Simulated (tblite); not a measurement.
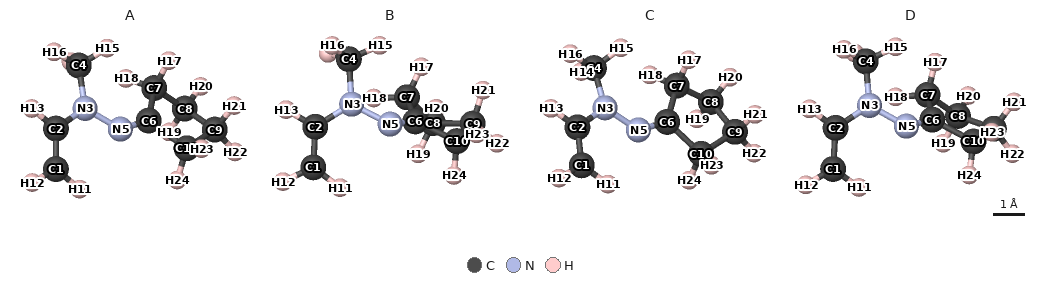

4 geometries from one relaxation of C₈H₁₄N₂, in shuffled order. Style: ball-and-stick. Shown at a tilt.

All numbers below come from GFN2-xTB geometry optimisation, gas phase (tblite). 

Put them in the order of the run, from the start to the converged end.

B, D, A, C. They are steps 0, 45, 75, 131, at +20.4 kcal/mol, +4.33 kcal/mol, +1.85 kcal/mol relative to the last. Over 131 geometry steps the energy falls by 20.4 kcal/mol. H12 moves most after the best rigid fit: 1.71 Å. Largest moves by element: H 1.71 Å, C 1.06 Å, N 0.69 Å. Among the contacts that change: N3–N5 1.398 → 1.333 Å, C4–H14 1.137 → 1.095 Å, C10–H24 1.129 → 1.093 Å, C6–C10 1.489 → 1.513 Å. Bond angles that change, for instance: N5–C6–C7 124.4° → 134.0°, N5–C6–C10 127.1° → 117.5°, N3–N5–C6 121.7° → 130.3°. Groups turn about N3–N5 by about 60°, N3–C4 by about 45°. The run took 0.93 s on 1 thread of Arm Neoverse V2, with other jobs on the host.
